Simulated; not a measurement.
# Where in k electrons pass: Σ5(210) grain boundary in fcc Ag with Mg (substitutional)

Electrons pass Σ5(210) grain boundary in fcc Ag with Mg (substitutional) along the stacking direction (PBE). Each point is one wave vector in the plane, which is kept on the way through; one spin is counted, at the Fermi level. The mesh has 18 × 18 points. The cell repeats in the plane, so there is one such atom to every 19 Å².

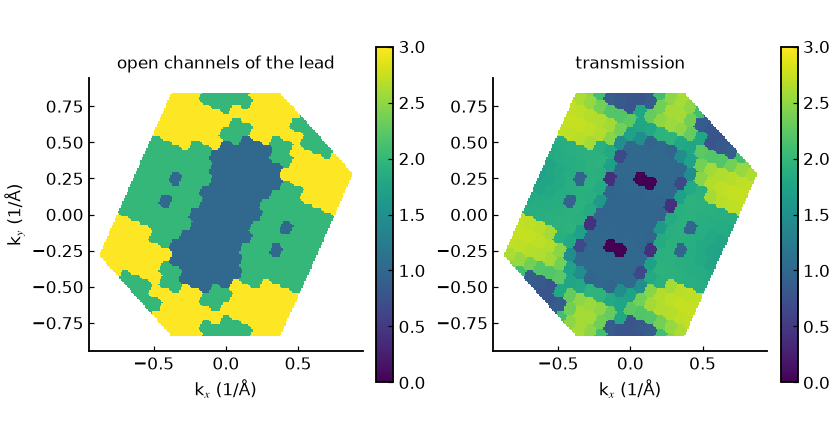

Averaged over the zone the lead offers 2.14 channels a cell and 1.8 pass, 82 %.

Values given without a source come from calculations.

Cost of the run (SCF and transmission, PBE, MgAg46, 47 atoms, k-mesh 7×7×1, cutoff 420 eV): 19 min of wall time on 8 threads of Arm Neoverse N1, shared host.
